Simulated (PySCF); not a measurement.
NMR shielding calculation of C$_{6}$H$_{8}$BrF

The run: NMR shielding calculation of C$_{6}$H$_{8}$BrF. Method and program: GIAO BP86/def2-SVPD NMR shielding, non-relativistic, gas phase (PySCF 2.14.0).

The geometry comes from this level: GFN2-xTB. It belongs to a series of runs on one base structure; here: BP86/def2-SVPD; grid level 4. Figures and captions count atoms from 1; the log counts them from 0 in places.

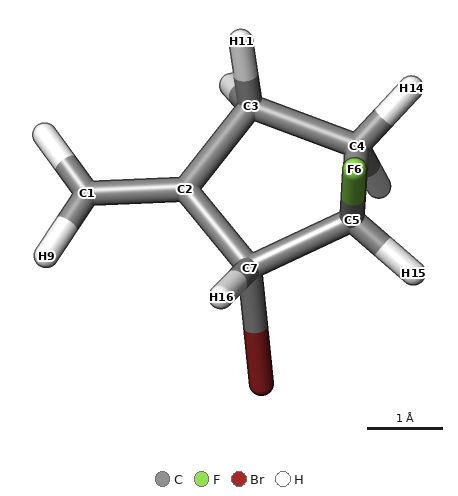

Fig. 1: The input geometry (stick view, seen at a tilt; atoms are numbered from 1 in the order of the input). Bond lengths as drawn: Br–C 1.97 Å, C–C 1.32 to 1.53 Å, C–F 1.38 Å and C–H 1.08 to 1.09 Å.

## The input
```
{"job": {"kind": "nmr", "xc": "BP86", "basis": "def2-SVPD", "pop": false, "grid": 4}, "charge": 0, "multiplicity": 1}
C      1.890911    -1.104684    -0.574449
C      0.773284    -0.486456    -0.234595
C     -0.528892    -1.135547     0.156456
C     -1.541236     0.012314     0.227485
C     -0.694886     1.229716     0.584830
F     -0.426509     1.240470     1.940061
C      0.616065     1.002705    -0.161636
Br     0.448337     1.765644    -1.972323
H      2.782769    -0.562120    -0.838488
H      1.950004    -2.178307    -0.608956
H     -0.413739    -1.599952     1.138705
H     -0.824668    -1.908874    -0.551592
H     -2.005419     0.183384    -0.744225
H     -2.321747    -0.156470     0.966689
H     -1.172227     2.189790     0.364039
H      1.460353     1.517332     0.296589
```

The first line tells a small driver script what to run in PySCF; the rest is the geometry in Å.

Run on 1 CPU thread, shared host.

Launched with:
```bash
OMP_NUM_THREADS=1 python <driver script> task.json out
```

## The program's output
```
coarse grid: 63488 points
cycle   1  E = -2907.0825577052  dE = -3.020e-01  |g| = 6.086e-01  |ddm| = 8.499e+00
cycle   2  E = -2906.9427955641  dE =  1.398e-01  |g| = 1.012e+00  |ddm| = 2.742e+00
cycle   3  E = -2907.1587541216  dE = -2.160e-01  |g| = 1.670e-01  |ddm| = 1.687e+00
cycle   4  E = -2907.1638928283  dE = -5.139e-03  |g| = 7.656e-02  |ddm| = 3.753e-01
cycle   5  E = -2907.1651468477  dE = -1.254e-03  |g| = 2.746e-02  |ddm| = 2.123e-01
cycle   6  E = -2907.1653159704  dE = -1.691e-04  |g| = 1.086e-02  |ddm| = 5.832e-02
cycle   7  E = -2907.1653451018  dE = -2.913e-05  |g| = 2.166e-03  |ddm| = 2.339e-02
cycle   8  E = -2907.1653460083  dE = -9.065e-07  |g| = 3.957e-04  |ddm| = 5.442e-03
final grid: 356336 points
cycle   9  E = -2907.1653739278  dE = -1.251e-07  |g| = 6.145e-04  |ddm| = 2.385e-02
cycle  10  E = -2907.1653737297  dE =  1.981e-07  |g| = 1.118e-03  |ddm| = 3.640e-03
cycle  11  E = -2907.1653740345  dE = -3.047e-07  |g| = 1.396e-04  |ddm| = 2.301e-03
cycle  12  E = -2907.1653740301  dE =  4.361e-09  |g| = 3.560e-05  |ddm| = 2.849e-04
cycle  13  E = -2907.1653740304  dE = -3.001e-10  |g| = 1.377e-05  |ddm| = 8.536e-05
```

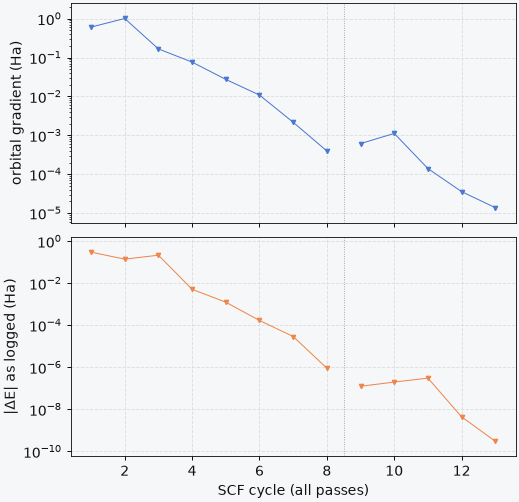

Fig. 2: Convergence of the self-consistent field: orbital gradient and size of the energy change against the SCF cycle. The dotted line marks the change from a coarse to the final integration grid. The first 8 cycles use a coarse grid, the final grid takes over at cycle 9, and the field converges after 13 cycles in all.

```
converged SCF energy = -2907.1653740304

GIAO shielding tensors (ppm)
atom      isotropic    diamagn.    paramagn.     s11        s22        s33       span
  0 C       79.186     318.340    -239.153    -19.406     85.935    171.029    190.435
  1 C       38.921     235.163    -196.242    -57.201     43.011    130.953    188.153
  2 C      159.405     265.416    -106.010    132.859    162.266    183.091     50.232
  3 C      158.595     248.990     -90.395    137.277    160.955    177.553     40.276
  4 C       89.461     233.213    -143.752     63.497     78.619    126.267     62.770
  5 F      363.918     468.180    -104.263    321.861    353.179    416.713     94.852
  6 C      126.333     272.193    -145.860    108.055    128.193    142.750     34.695
  7 Br    1934.677    3125.627   -1190.950   1055.759   1787.992   2960.280   1904.521
  8 H       25.958      36.844     -10.886     21.854     24.796     31.225      9.371
  9 H       26.235      36.273     -10.038     23.164     25.096     30.444      7.280
 10 H       28.899      27.642       1.257     24.399     27.555     34.744     10.345
 11 H       29.015      27.803       1.211     25.242     27.499     34.303      9.061
 12 H       29.134      29.732      -0.597     25.304     28.205     33.893      8.589
 13 H       29.724      27.452       2.272     25.662     27.588     35.922     10.260
 14 H       26.280      33.041      -6.761     22.111     27.527     29.201      7.090
 15 H       26.953      28.418      -1.465     22.520     26.207     32.134      9.614
```

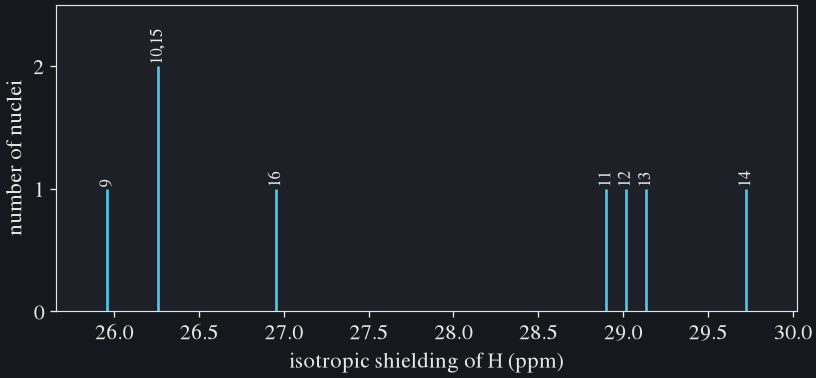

Fig. 3: Isotropic shieldings of the hydrogen nuclei in this fixed geometry, labelled by atom number; shielding grows to the right, so chemical shift grows to the left. The least shielded is H9 (26.0 ppm), the most shielded H14 (29.7 ppm).

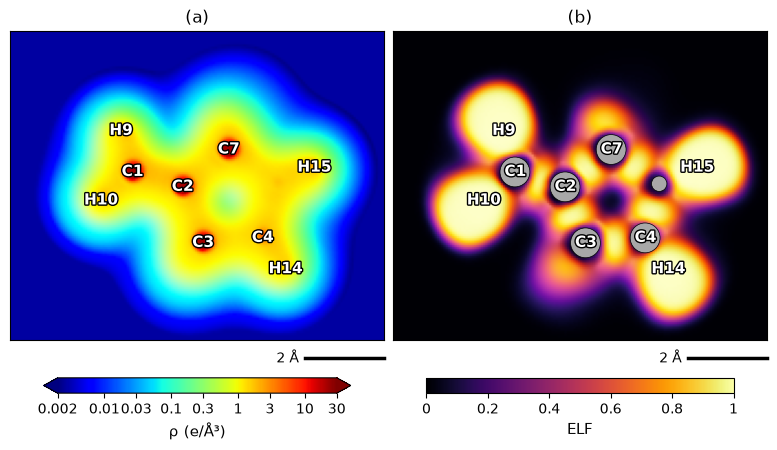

Fig. 4: (a) electron density; (b) ELF on the plane of atoms C3, C2 and C7. Grey discs, where drawn, cover atomic cores. The section cuts through C and H sites.

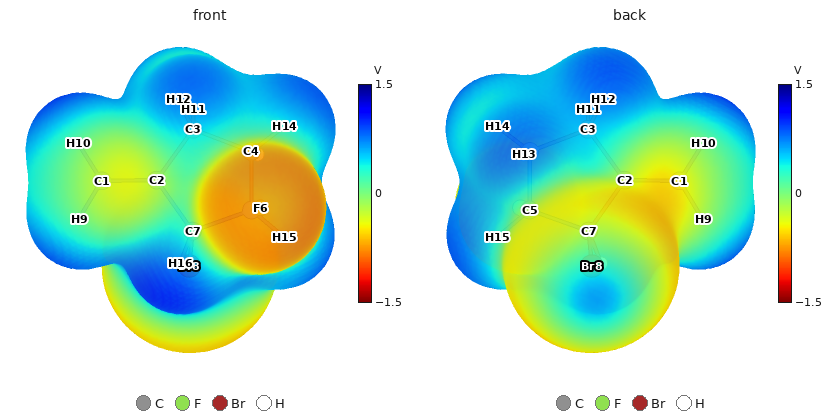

Fig. 5: The electrostatic potential painted on the density surface at 0.002 e/bohr³, seen face on and from behind; red is negative and blue positive. A positive charge is drawn to the negative regions and a negative charge to the positive ones. Its dipole moment is 1.40 D.

## Summary

| quantity | value |
| --- | --- |
| outcome | converged |
| total energy | −2907.165374 hartree |
| HOMO | −6.40 eV |
| LUMO | −2.28 eV |
| dipole moment | 1.40 D |
| isotropic shielding, C | 38.9 to 159.4 ppm |
| isotropic shielding, F | 363.9 ppm |
| isotropic shielding, Br | 1934.7 ppm |
| isotropic shielding, H | 26.0 to 29.7 ppm |
| wall time | 78 s |
| peak memory | 0.8 GiB |

## Remarks

Settings chosen away from the usual ones: BP86/def2-SVPD; grid level 4. Spin–orbit coupling is left out, which matters for the heavy atoms.

Hardware used: one thread of AMD EPYC 9R14. The machine was shared with other jobs.
